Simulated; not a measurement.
**Ca2Re: a trial structure relaxed**

Where does Ca2Re go from the start given, MgGa2 type (P6_3/mmc, No. 194)?

Method: DFT PBE, scalar-relativistic, plane waves, PAW.

## Step 1: Starting point

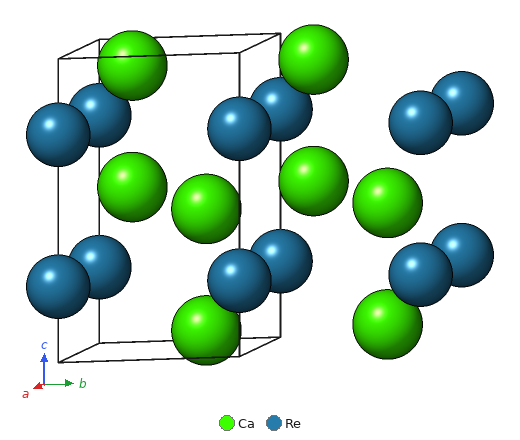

Start, viewed slightly off an axis; calcium green, rhenium blue. 1×2×1 cells are drawn. Atoms on the faces are drawn again on the opposite ones.

As a file:

```
Ca Re
1.0
     4.72887    0.00000    0.00000
    -2.36443    4.09532    0.00000
     0.00000    0.00000    7.60234
Ca Re
4 2
Direct
  0.33333 0.66667 0.45000
  0.66667 0.33333 0.95000
  0.33333 0.66667 0.05000
  0.66667 0.33333 0.55000
  0.00000 0.00000 0.25000
  0.00000 0.00000 0.75000
```

This is candidate A: MgGa2 type (P6_3/mmc, No. 194).

## Step 2: A first look at the start (candidate A)

input.yaml

```yaml
crystal:
  lattice:
    - [4.7288687443, 0.0, 0.0]
    - [-2.3644343722, 4.0953204638, 0.0]
    - [0.0, 0.0, 7.6023384921]
  atoms:
    - { symbol: Ca, position: [0.3333333333, 0.6666666667, 0.45] }
    - { symbol: Ca, position: [0.6666666667, 0.3333333333, 0.95] }
    - { symbol: Ca, position: [0.3333333333, 0.6666666667, 0.05] }
    - { symbol: Ca, position: [0.6666666667, 0.3333333333, 0.55] }
    - { symbol: Re, position: [0.0, 0.0, 0.25] }
    - { symbol: Re, position: [0.0, 0.0, 0.75] }
basis:
  ecutwfc: 420
kpoints:
  mp_grid: { grid: [6, 6, 4] }
hamiltonian:
  xc: pbe
scf:
  occupations: { method: gaussian, width: 0.1 }
  lower_state_search: "off"
output:
  forces: true
  stress: true
  eigenvalues: true
```

Command:

```bash
$ dft run input.yaml --threads 1 --pin off --max-ram 2560MiB --backend cpu --events-out ev --progress --plain --runs-dir out
```

The program printed, shortened:

```text
[...]
SCF converged after 7 iterations
Free energy (F): -28994.880843 eV
[...]
E sigma→0 (E₀):  -28994.845149 eV
Entropy (-TS):   -0.071389 eV (-11.898 meV/atom)
Fermi energy:    10.143531 eV
[...]
--- Forces (eV/Å), atoms counted from 1 ---
  atom   1  Ca     0.00000000     0.00000000     0.40685062
  atom   2  Ca    -0.00000000    -0.00000000     0.40685062
  atom   3  Ca     0.00000000     0.00000000    -0.40685062
  atom   4  Ca    -0.00000000    -0.00000000    -0.40685062
  atom   5  Re     0.00000000     0.00000000     0.00000000
  atom   6  Re    -0.00000000     0.00000000     0.00000000
[...]
--- Stress (GPa, compression-positive) ---
        3.705692       0.000000       0.000000
       -0.000000       3.705692       0.000000
        0.000000       0.000000      -9.280778
  P = ⅓ Tr σ = -0.6231 GPa (-6.231 kbar)
--- Band table (eV; the first three rows and the last of 21) ---
[...]
```

Run time: 9.4 s. Hardware: 1 thread of Intel Xeon Platinum 8259CL at 2.50GHz (Skylake/Cascade Lake), shared host; peak memory 0.47 GiB.

From the probe: pressure -0.6 GPa, largest force 0.41 eV/Å, gap on this mesh none (metal). With stress or forces this large, a rough relaxation on a coarse mesh goes ahead of the careful one.

## Step 3: A loose first relaxation (candidate A)

Edit input.yaml of step 2 so:

```diff
@@ -15,3 +15,3 @@
 kpoints:
-  mp_grid: { grid: [6, 6, 4] }
+  mp_grid: { grid: [6, 6, 2] }
 hamiltonian:
@@ -25 +25,6 @@
   eigenvalues: true
+relax:
+  adjacent_minimum: "off"
+  f_tol: 0.04
+  max_steps: 70
+  cell: { stress_tol: 0.4 }
```

Command:

```bash
$ dft run input.yaml --threads 1 --pin off --max-ram 2560MiB --backend cpu --events-out ev --progress --plain --runs-dir out
```

The program printed:

```text
Warning: RAYON_NUM_THREADS=1 ignored (pool sized by the plan → 1); use --threads N
Engine: dft, x86_64-unknown-linux-gnu
Pseudopotentials: kind: paw
Pseudopotential: Ca, paw, valence charge 10, recommended cutoff 420 eV (normal), Ca.paw
Pseudopotential: Re, paw, valence charge 15, recommended cutoff 420 eV (normal), Re.paw
Functional definition: PBE
  parameter kappa = 0.804
  parameter beta = 0.06672455060314922
  exchange = pbe_x(kappa = kappa, mu = beta*pi^2/3)
  correlation = pbe_c(beta = beta)
Crystal: 6 atoms, lattice volume = 147.229 Å³
Basis set: ecut = 420 eV, 2863 PW (Γ), exchange–correlation on 64×64×108 points (8 copies of the dense FFT grid, shifted against one another)
Bands: 42, of which v1, the nominal top of the filled ones, is band 35 counted from 1 (34 counted from 0)
Symmetry: 24 space group operations
Space group: P63/mmc (ITA 194), of the structure as read, at distance tolerance 5.3e-5 Å
k-points: 14 of 72
Non-local potential: Ca, projectors of the file, l = 0: 3, l = 1: 2, l = 2: 2
Non-local potential: Re, projectors of the file, l = 0: 3, l = 1: 2, l = 2: 2, l = 3: 1
PAW form: soft (Blöchl's): semilocal exchange-correlation on the pseudo side does not see the compensation charge
PAW one-centre angular grid: Ca, 110 points (default); XC on 64 Gauss nodes
PAW one-centre angular grid: Re, 590 points (default); XC on 64 Gauss nodes
Initial density: superposition of atomic densities (neutral atoms: chi_scale 0, normalization atom), corrected by the library's trained network
Initial wavefunctions: pseudopotential atomic-orbital guess
Functional: x = pbe(κ = 0.804, μ = 0.2195149727645171), c = pbe(β = 0.06672455060314922)
SCF iter   1: F=—  HF=-28994.899937 eV  |F-HF|=—  |Δ(HF+E_count)|=         —  Δρ=8.69e-3  dr2=1.02e-1  ethr=1.77e-3  ⟨swp⟩=9.0  Hψ=2489  notcnv=0
preconditioner: auto → Kerker (q_TF=auto, 2.410 Å⁻¹)  [metal: Δε(μ)=0.030 eV  Ē_g=2.510 eV  σ=0.100 eV  W_gap=0.17  n_scr=34 (ndim 8)  ℏωp=14.4 eV  f_vac=0.000  D(μ)=13.45/eV (n_scr^D=158)]
SCF iter   2: F=—  HF=-28994.890017 eV  |F-HF|=—  |Δ(HF+E_count)|=   9.92e-3  Δρ=2.95e-3  dr2=1.00e-2  ethr=1.45e-4  ⟨swp⟩=1.1  Hψ=702  notcnv=0
SCF iter   3: F=—  HF=-28994.890192 eV  |F-HF|=—  |Δ(HF+E_count)|=   1.75e-4  Δρ=9.12e-4  dr2=1.09e-3  ethr=1.43e-5  ⟨swp⟩=2.0  Hψ=677  notcnv=0
SCF iter   4: F=—  HF=-28994.890254 eV  |F-HF|=—  |Δ(HF+E_count)|=   6.22e-5  Δρ=2.00e-4  dr2=7.97e-5  ethr=1.56e-6  ⟨swp⟩=2.0  Hψ=661  notcnv=0
SCF iter   5: F=—  HF=-28994.890201 eV  |F-HF|=—  |Δ(HF+E_count)|=   5.29e-5  Δρ=5.75e-5  dr2=1.18e-5  ethr=1.14e-7  ⟨swp⟩=2.0  Hψ=681  notcnv=0
SCF iter   6: F=—  HF=-28994.890199 eV  |F-HF|=—  |Δ(HF+E_count)|=   1.85e-6  Δρ=2.36e-5  dr2=8.44e-7  ethr=1.68e-8  ⟨swp⟩=2.0  Hψ=714  notcnv=0
SCF iter   7: F=-28994.890199 eV  HF=-28994.890199 eV  |F-HF|=4.13e-8  |Δ(HF+E_count)|=   4.71e-8  Δρ=8.80e-6  dr2=9.34e-8  ethr=1.43e-10  ⟨swp⟩=8.7  Hψ=2297  notcnv=0
SCF 1 converged in 7 iterations: F = -28994.890199 eV  dr2 = 9.34e-8
relax step   1: F+E_penalty+E_count = -28994.89019928 eV  Δ(F+E_penalty+E_count) = +0.000e0 eV  max|allowed force component| = 3.565e-1 eV/Å  Δτ_max = 0.0000 Å  P = -0.684 GPa  Ω = 147.229 Å³  (7 SCF iters, dr2 threshold 1.00e-7 eV, accepted)
Crystal: 6 atoms, lattice volume = 145.443 Å³
Basis set: ecut = 420 eV, 2821 PW (Γ), exchange–correlation on 64×64×108 points (8 copies of the dense FFT grid, shifted against one another)
Initial density: handed on by an earlier stage of this run
Initial wavefunctions: those handed on with the density
iter 1 solved again at ethr=2.37e-4 eV; its pass at ethr=3.10e-3 eV (dr2=1.66e-1 eV) is discarded
SCF iter   1: F=—  HF=-28995.690686 eV  |F-HF|=—  |Δ(HF+E_count)|=         —  Δρ=1.09e-2  dr2=1.65e-1  ethr=2.37e-4  ⟨swp⟩=1.1  Hψ=3244  notcnv=0
preconditioner: auto → Kerker (q_TF=auto, 2.415 Å⁻¹)  [metal: Δε(μ)=0.101 eV  Ē_g=2.571 eV  σ=0.100 eV  W_gap=0.43  n_scr=34 (ndim 8)  ℏωp=14.4 eV  f_vac=0.000  D(μ)=6.80/eV (n_scr^D=54)]
SCF iter   2: F=—  HF=-28995.673039 eV  |F-HF|=—  |Δ(HF+E_count)|=   1.76e-2  Δρ=5.78e-3  dr2=4.07e-2  ethr=2.36e-4  ⟨swp⟩=1.1  Hψ=589  notcnv=0
SCF iter   3: F=—  HF=-28995.667934 eV  |F-HF|=—  |Δ(HF+E_count)|=   5.11e-3  Δρ=6.70e-4  dr2=7.07e-4  ethr=5.82e-5  ⟨swp⟩=2.0  Hψ=657  notcnv=0
SCF iter   4: F=—  HF=-28995.667953 eV  |F-HF|=—  |Δ(HF+E_count)|=   1.88e-5  Δρ=2.04e-4  dr2=7.51e-5  ethr=1.01e-6  ⟨swp⟩=2.2  Hψ=813  notcnv=0
SCF iter   5: F=—  HF=-28995.667922 eV  |F-HF|=—  |Δ(HF+E_count)|=   3.08e-5  Δρ=5.72e-5  dr2=6.75e-6  ethr=1.07e-7  ⟨swp⟩=2.4  Hψ=928  notcnv=0
SCF iter   6: F=—  HF=-28995.667921 eV  |F-HF|=—  |Δ(HF+E_count)|=   6.03e-7  Δρ=1.77e-5  dr2=6.52e-7  ethr=9.64e-9  ⟨swp⟩=2.3  Hψ=752  notcnv=0
SCF iter   7: F=-28995.667921 eV  HF=-28995.667921 eV  |F-HF|=6.00e-9  |Δ(HF+E_count)|=   1.22e-8  Δρ=5.10e-6  dr2=4.27e-8  ethr=8.57e-10  ⟨swp⟩=5.6  Hψ=2027  notcnv=0
SCF 2 converged in 7 iterations: F = -28995.667921 eV  dr2 = 4.27e-8
relax step   2: F+E_penalty+E_count = -28995.66792123 eV  Δ(F+E_penalty+E_count) = -7.777e-1 eV  max|allowed force component| = 5.854e-1 eV/Å  Δτ_max = 0.0487 Å  P = -1.310 GPa  Ω = 145.443 Å³  energy of the carried Pulay correction = +3.176e-4 eV  (7 SCF iters, dr2 threshold 6.00e-7 eV, accepted)
Crystal: 6 atoms, lattice volume = 142.474 Å³
Basis set: ecut = 420 eV, 2789 PW (Γ), exchange–correlation on 64×64×108 points (8 copies of the dense FFT grid, shifted against one another)
iter 1 solved again at ethr=1.02e-4 eV; its pass at ethr=3.10e-3 eV (dr2=7.14e-2 eV) is discarded
SCF iter   1: F=—  HF=-28996.632833 eV  |F-HF|=—  |Δ(HF+E_count)|=         —  Δρ=6.05e-3  dr2=7.18e-2  ethr=1.02e-4  ⟨swp⟩=1.0  Hψ=3247  notcnv=0
preconditioner: auto → Kerker (q_TF=auto, 2.424 Å⁻¹)  [metal: Δε(μ)=0.063 eV  Ē_g=2.659 eV  σ=0.100 eV  W_gap=0.32  n_scr=34 (ndim 8)  ℏωp=14.6 eV  f_vac=0.000  D(μ)=5.07/eV (n_scr^D=34)]
SCF iter   2: F=—  HF=-28996.624603 eV  |F-HF|=—  |Δ(HF+E_count)|=   8.23e-3  Δρ=3.36e-3  dr2=1.97e-2  ethr=1.02e-4  ⟨swp⟩=1.0  Hψ=588  notcnv=0
SCF iter   3: F=—  HF=-28996.621037 eV  |F-HF|=—  |Δ(HF+E_count)|=   3.57e-3  Δρ=5.58e-4  dr2=9.18e-4  ethr=2.81e-5  ⟨swp⟩=2.0  Hψ=693  notcnv=0
SCF iter   4: F=—  HF=-28996.620863 eV  |F-HF|=—  |Δ(HF+E_count)|=   1.75e-4  Δρ=1.80e-4  dr2=6.95e-5  ethr=1.31e-6  ⟨swp⟩=2.0  Hψ=734  notcnv=0
SCF iter   5: F=—  HF=-28996.620840 eV  |F-HF|=—  |Δ(HF+E_count)|=   2.22e-5  Δρ=5.24e-5  dr2=3.66e-6  ethr=9.92e-8  ⟨swp⟩=2.0  Hψ=873  notcnv=0
SCF iter   6: F=-28996.620841 eV  HF=-28996.620841 eV  |F-HF|=1.54e-8  |Δ(HF+E_count)|=   2.00e-7  Δρ=1.62e-5  dr2=4.63e-7  ethr=8.57e-10  ⟨swp⟩=6.6  Hψ=2398  notcnv=0
SCF 3 converged in 6 iterations: F = -28996.620841 eV  dr2 = 4.63e-7
relax step   3: F+E_penalty+E_count = -28996.62084060 eV  Δ(F+E_penalty+E_count) = -9.529e-1 eV  max|allowed force component| = 7.917e-1 eV/Å  Δτ_max = 0.0607 Å  P = -1.586 GPa  Ω = 142.474 Å³  energy of the carried Pulay correction = +8.541e-4 eV  (6 SCF iters, dr2 threshold 6.00e-7 eV, accepted)
[... 11 lines left out ...]
relax step   4: F+E_penalty+E_count = -28997.63771576 eV  Δ(F+E_penalty+E_count) = -1.017e0 eV  max|allowed force component| = 8.940e-1 eV/Å  Δτ_max = 0.0667 Å  P = -1.446 GPa  Ω = 138.617 Å³  energy of the carried Pulay correction = +1.568e-3 eV  (6 SCF iters, dr2 threshold 6.00e-7 eV, accepted)
[... 11 lines left out ...]
relax step   5: F+E_penalty+E_count = -28998.60358460 eV  Δ(F+E_penalty+E_count) = -9.659e-1 eV  max|allowed force component| = 7.403e-1 eV/Å  Δτ_max = 0.0807 Å  P = -0.653 GPa  Ω = 133.898 Å³  energy of the carried Pulay correction = +2.468e-3 eV  (6 SCF iters, dr2 threshold 6.00e-7 eV, accepted)
[... 11 lines left out ...]
relax step   6: F+E_penalty+E_count = -28999.18513800 eV  Δ(F+E_penalty+E_count) = -5.816e-1 eV  max|allowed force component| = 3.800e-1 eV/Å  Δτ_max = 0.0731 Å  P = +0.989 GPa  Ω = 129.680 Å³  energy of the carried Pulay correction = +3.299e-3 eV  (6 SCF iters, dr2 threshold 6.00e-7 eV, accepted)
[... 11 lines left out ...]
relax step   7: F+E_penalty+E_count = -28999.19373787 eV  Δ(F+E_penalty+E_count) = -8.600e-3 eV  max|allowed force component| = 6.088e-2 eV/Å  Δτ_max = 0.0429 Å  P = -3.596 GPa  Ω = 139.145 Å³  energy of the carried Pulay correction = +1.469e-3 eV  (6 SCF iters, dr2 threshold 6.00e-7 eV, accepted)
[... 11 lines left out ...]
relax step   8: F+E_penalty+E_count = -28999.29249676 eV  Δ(F+E_penalty+E_count) = -9.876e-2 eV  max|allowed force component| = 1.597e-2 eV/Å  Δτ_max = 0.0093 Å  P = +0.403 GPa  Ω = 130.527 Å³  energy of the carried Pulay correction = +3.130e-3 eV  (6 SCF iters, dr2 threshold 6.00e-7 eV, accepted)
[... 13 lines left out ...]
relax step   9: F+E_penalty+E_count = -28999.29517514 eV  Δ(F+E_penalty+E_count) = -2.678e-3 eV  max|allowed force component| = 1.148e-3 eV/Å  Δτ_max = 0.0021 Å  P = -0.037 GPa  Ω = 131.359 Å³  energy of the carried Pulay correction = +2.965e-3 eV  (6 SCF iters, dr2 threshold 6.00e-7 eV, accepted)
Basis set: ecut = 420 eV, 2569 PW (Γ), exchange–correlation on 72×72×80 points (8 copies of the dense FFT grid, shifted against one another)
Initial wavefunctions: pseudopotential atomic-orbital guess (no wavefunctions were taken with the density)
iter 1 solved again at ethr=1.31e-6 eV; its pass at ethr=3.10e-3 eV (dr2=9.15e-4 eV) is discarded
SCF iter   1: F=—  HF=-28999.299315 eV  |F-HF|=—  |Δ(HF+E_count)|=         —  Δρ=3.18e-4  dr2=1.48e-5  ethr=1.31e-6  ⟨swp⟩=2.8  Hψ=3662  notcnv=0
preconditioner: auto → Resta (q_TF=auto, 2.457 Å⁻¹)  ε∞=26.5  [insulator: Δε(μ)=0.159 eV  Ē_g=3.012 eV  σ=0.100 eV  W_gap=0.72  n_scr=28 (ndim 8)  ℏωp=15.2 eV  f_vac=0.000  D(μ)=1.50/eV (n_scr^D=8)  ε∞_Penn≈26.5]
SCF iter   2: F=—  HF=-28999.299327 eV  |F-HF|=—  |Δ(HF+E_count)|=   1.18e-5  Δρ=1.65e-4  dr2=3.88e-6  ethr=2.11e-8  ⟨swp⟩=2.1  Hψ=886  notcnv=0
SCF iter   3: F=—  HF=-28999.299341 eV  |F-HF|=—  |Δ(HF+E_count)|=   1.43e-5  Δρ=7.52e-6  dr2=4.06e-8  ethr=5.54e-9  ⟨swp⟩=2.0  Hψ=1080  notcnv=0
iter 4 did not close the SCF: its close was put off for the readings that it lacked (scf_convergence_deferred on its scf_iter line)
SCF iter   4: F=-28999.299341 eV  HF=-28999.299341 eV  |F-HF|=7.28e-10  |Δ(HF+E_count)|=   2.69e-8  Δρ=1.83e-6  dr2=1.65e-9  ethr=5.80e-11  ⟨swp⟩=2.0  Hψ=743  notcnv=0
iter 5 did not close the SCF: its close was put off for the readings that it lacked (scf_convergence_deferred on its scf_iter line)
SCF iter   5: F=-28999.299341 eV  HF=-28999.299341 eV  |F-HF|=1.71e-10  |Δ(HF+E_count)|=   1.13e-9  Δρ=3.04e-7  dr2=2.51e-10  ethr=2.36e-12  ⟨swp⟩=3.0  Hψ=1092  notcnv=0
SCF iter   6: F=-28999.299341 eV  HF=-28999.299341 eV  |F-HF|=0.00e0  |Δ(HF+E_count)|=    0.00e0  Δρ=3.98e-8  dr2=1.74e-12  ethr=1.00e-12  ⟨swp⟩=2.4  Hψ=1444  notcnv=0
SCF 10 converged in 6 iterations: F = -28999.299341 eV  dr2 = 1.74e-12
relax step  10: F+E_penalty+E_count = -28999.29934131 eV  Δ(F+E_penalty+E_count) = -4.166e-3 eV  max|allowed force component| = 1.149e-3 eV/Å  Δτ_max = 0.0000 Å  P = +0.028 GPa  Ω = 131.359 Å³  stress off target by 1.90e-1 GPa  SCF on the basis re-selected at this cell (its energy is not comparable with the rows above)  (6 SCF iters)
basis re-selected at this cell: Δ(F+E_penalty+E_count) = -4.166e-3 eV, ΔP = +0.065 GPa vs the last step (what re-selecting the basis moved, of the pressure what is left beyond the Pulay correction that the steps carried, after the strain that the cell walked since its last selection, with what the two solves' SCF thresholds leave and, on support functions, any second-order correction that the steps lacked; it is no measure of the basis error at this ecutwfc). The dense FFT grid was sized anew with the basis: this SCF ran on 36×36×40 points, the steps before it on 32×32×54, so part of this shift can come from that change (see relax.cell in the input reference). This SCF's stress stands 1.90e-1 GPa from its target on what of the cell is left free (relax.cell.stress_tol is 4.00e-1 GPa) and its largest allowed force component is 1.15e-3 eV/Å (relax.f_tol is 4.00e-2 eV/Å): within both
SCF converged after 6 iterations
Free energy (F): -28999.299341 eV
Harris-Foulkes:  -28999.299341 eV  (|F-HF|=0.00e0)
Internal energy: -28999.291819 eV  (E = F + TS)
E sigma→0 (E₀):  -28999.295580 eV
Entropy (-TS):   -0.007523 eV (-1.254 meV/atom)
Fermi energy:    12.027349 eV
--- Per-component energies (eV) ---
  E_band       = -850.531459
  E_kinetic    = 2193.460823
  E_local      = -5002.549895  (includes V_loc(G=0)·N_el)
  E_nonlocal   = 362.348422
  E_hartree    = 1716.330389
  E_xc         = -1353.931840
  E_vxc        = -1289.528705  (∫ρ·V_xc dr)
  E_paw        = -20753.329789  (= ΣΔE_a)
  E_vpaw       = -546.922670  (= ΣTr[D̂ρ^β])
  E_aug_tail   = -0.000177  (compensation charges beyond the density's cutoff)
  E_ewald      = -6161.619752
  E_smearing   = -0.007523  (= −TS)
  E_closure    = 0.000000  (closes the sum)
  Σ components = -28999.299341   (vs F -28999.299341, Δ=0.00e0)
--- Forces (eV/Å), atoms counted from 1 ---
  atom   1  Ca     0.00000000     0.00000000     0.00114891
  atom   2  Ca     0.00000000    -0.00000000     0.00114891
  atom   3  Ca    -0.00000000     0.00000000    -0.00114891
  atom   4  Ca    -0.00000000    -0.00000000    -0.00114891
  atom   5  Re     0.00000000     0.00000000    -0.00000000
  atom   6  Re    -0.00000000    -0.00000000     0.00000000
  max |Σ_I F_I| component: 9.25e-18 eV/Å
--- Stress (GPa, compression-positive) ---
        0.136860       0.000000      -0.000000
        0.000000       0.136860      -0.000000
       -0.000000      -0.000000      -0.189679
  P = ⅓ Tr σ = 0.0280 GPa (0.280 kbar)
--- Band table (eV; the first three rows and the last of 14) ---
  k-point 0: bands = ["-67.0694", "-67.0404", "-29.1842", "-28.9187", "-28.9187", "-28.8655", "-28.8655", "-28.8547", "-28.6834", "-28.6719", "-28.6262", "-28.4732", "-10.7035", "-10.4800", "-10.0806", "-10.0806", "-9.8527", "-9.8527", "-9.5082", "-9.5082", "-9.3439", "-9.3439", "-9.2857", "-9.1791", "6.3031", "9.4680", "9.9214", "9.9214", "10.5066", "10.5066", "10.5280", "10.9363", "10.9363", "11.6657", "12.2560", "12.2560", "13.3822", "13.5137", "13.9531", "13.9531", "14.1696", "14.1696"]
  k-point 1: bands = ["-67.0549", "-67.0549", "-28.9369", "-28.9369", "-28.8922", "-28.8922", "-28.8922", "-28.8922", "-28.7375", "-28.7375", "-28.5798", "-28.5798", "-10.0262", "-10.0262", "-9.9683", "-9.9683", "-9.9683", "-9.9683", "-9.8547", "-9.8547", "-9.4269", "-9.4269", "-9.4269", "-9.4269", "7.8800", "7.8800", "10.8070", "10.8070", "10.8070", "10.8070", "10.8956", "10.8956", "10.8956", "10.8956", "11.2752", "11.2752", "14.3941", "14.3941", "14.3941", "14.3941", "14.9705", "14.9705"]
  k-point 2: bands = ["-67.0694", "-67.0404", "-29.1831", "-28.9340", "-28.9187", "-28.8656", "-28.8655", "-28.8294", "-28.6934", "-28.6719", "-28.6182", "-28.4826", "-10.6895", "-10.4934", "-10.0943", "-10.0538", "-9.8666", "-9.8299", "-9.5391", "-9.4927", "-9.3672", "-9.3291", "-9.2796", "-9.1854", "6.5357", "9.4586", "9.8055", "9.9654", "10.3428", "10.6451", "10.6640", "10.7559", "10.9752", "11.8096", "12.0894", "12.4092", "13.4051", "13.5169", "13.6087", "13.7764", "13.9338", "13.9550"]
  k-point 13: bands = ["-67.0549", "-67.0549", "-28.9299", "-28.9299", "-28.8992", "-28.8992", "-28.8992", "-28.8992", "-28.6559", "-28.6559", "-28.6557", "-28.6557", "-10.0511", "-10.0511", "-9.9423", "-9.9423", "-9.9416", "-9.9416", "-9.6982", "-9.6982", "-9.6981", "-9.6981", "-9.3412", "-9.3412", "9.0668", "9.0668", "10.3866", "10.3866", "10.3867", "10.3867", "11.3076", "11.3076", "11.3854", "11.3854", "11.3855", "11.3855", "12.7929", "12.7929", "12.7933", "12.7933", "13.6862", "13.6862"]
--- Relaxed structure (9 steps of the walk, 9 accepted, 1 SCFs on fresh bases) ---
  F+E_penalty+E_count = -28999.29934131 eV   max|allowed force component| = 1.149e-3 eV/Å   (the final SCF, on the basis selected at the relaxed cell)
  cell:  # Å, volume = 131.3590 Å³
    - [5.19681924890537, 3.1724156003181695e-11, 0.0]
    - [-2.598409624480159, 4.500577488412154, 0.0]
    - [0.0, 0.0, 5.616345954694836]
  atoms:
    - { symbol: Ca, position: [0.33333333333333337, 0.6666666666666666, 0.49998154132790723] }
    - { symbol: Ca, position: [0.6666666666666667, 0.3333333333333333, 0.9999815413279071] }
    - { symbol: Ca, position: [0.33333333333333337, 0.6666666666666666, 1.8458672092808987e-5] }
    - { symbol: Ca, position: [0.6666666666666667, 0.3333333333333333, 0.5000184586720928] }
    - { symbol: Re, position: [-2.466854308073239e-35, -5.159970146715956e-35, 0.25] }
    - { symbol: Re, position: [5.032656540682443e-36, -2.1619621754038213e-34, 0.7500000000000001] }
```

Wall time 68 s (1 thread of Intel Xeon Platinum 8259CL at 2.50GHz (Skylake/Cascade Lake), shared host); peak memory 0.47 GiB.

Step by step:

```csv
step,E - E(step 1) (eV/cell),largest force component (eV/Å),pressure (GPa),volume (Å³)
1,0.0000,0.3565,-0.68,147.23
2,-0.7777,0.5854,-1.31,145.44
3,-1.7306,0.7917,-1.59,142.47
4,-2.7475,0.8940,-1.45,138.62
5,-3.7134,0.7403,-0.65,133.90
6,-4.2949,0.3800,0.99,129.68
7,-4.3035,0.0609,-3.60,139.15
8,-4.4023,0.0160,0.40,130.53
9,-4.4050,0.0011,-0.04,131.36
10,-4.4091,0.0011,0.03,131.36
```

Step 1 is the start. Step 10 repeats the geometry before it on a plane-wave basis chosen anew for that cell, so its energy need not be comparable with the rows above.

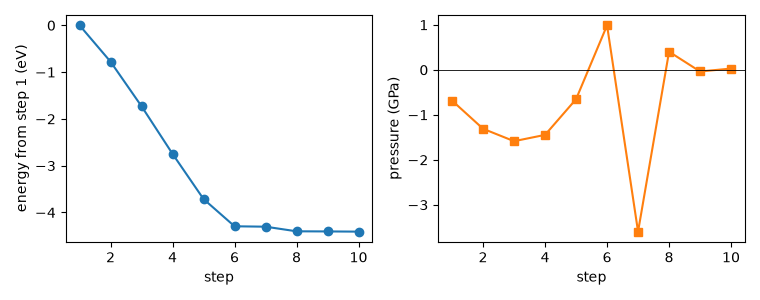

Energy and pressure along the relaxation.

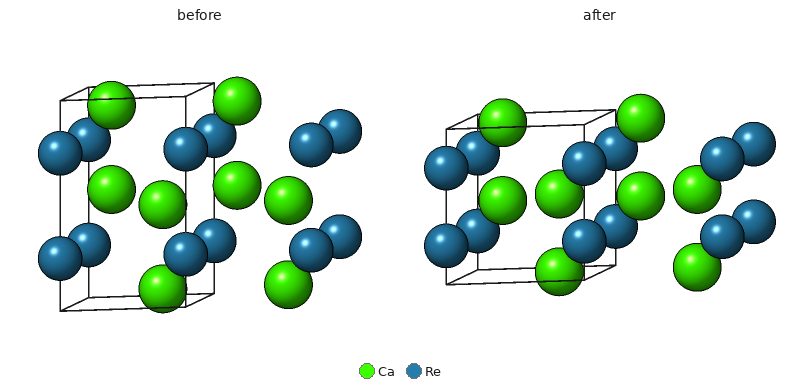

The structure before (left) and after (right) the relaxation, drawn at the same scale.

|  | before | after | change |
| --- | --- | --- | --- |
| a (Å) | 4.729 | 5.197 | +9.9 % |
| b (Å) | 4.729 | 5.197 | +9.9 % |
| c (Å) | 7.602 | 5.616 | -26.1 % |
| volume (Å³/atom) | 24.54 | 21.89 | -10.8 % |
| shortest distance (Å) | 2.834 | 2.808 | -0.9 % |
| space group (0.01 Å) | P6_3/mmc | P6/mmm | changed |

(Continued in part 2 of 2.)
